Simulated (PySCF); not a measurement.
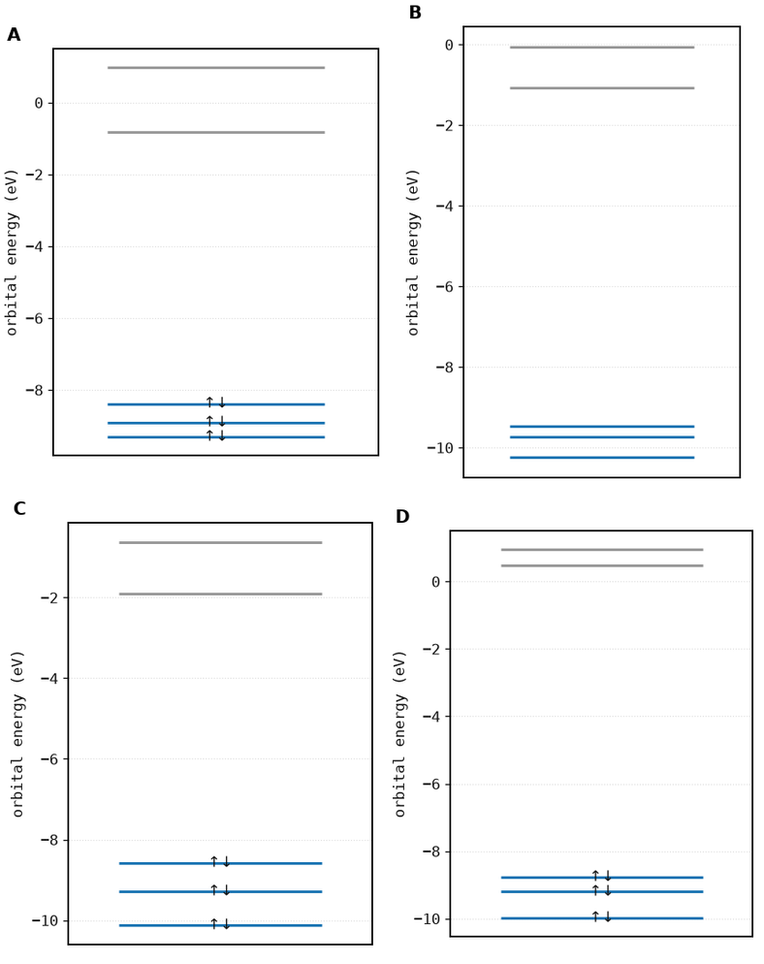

Kohn-Sham orbital energies near the frontier, CAM-B3LYP/def2-SVPD with PySCF 2.14.0, at a GFN2-xTB geometry (no frequency check), isolated molecule; empty levels in grey, levels within 0.03 eV side by side.

### Pair each panel with its molecule.
1. C₃H₇B₂BrSi, SMILES C#CB[Si@@H](C)BBr
2. C₃H₉FGeSi, SMILES F[C@@H]1C[CH2][Ge@@H]1[SiH3], singlet
3. C₆H₇BS, SMILES C#CB(C#CC)SC
4. C₂H₁₁B₃SSi, SMILES BSBCBC[SiH3]

A: 3 (HOMO −8.38 eV, LUMO −0.82 eV)
B: 4 (HOMO −9.46 eV, LUMO −1.07 eV)
C: 1 (HOMO −8.58 eV, LUMO −1.91 eV)
D: 2 (HOMO −8.77 eV, LUMO 0.47 eV)

Limits of at least one run: empty levels above zero depend strongly on the basis; one conformer of a flexible molecule; spin-orbit coupling is left out, and with Br it can shift these levels and split any degenerate set; the tight-binding geometry is rougher than a DFT one and adds to the error.

Time and hardware: 4 timed runs behind this (TDDFT CAM-B3LYP/def2-SVPD; inputs of 14 to 18 atoms) took 21 to 99 s of wall time each, on one thread of AMD EPYC 9R45 or Arm Neoverse N1. The hosts were shared with other jobs, which can slow a run.
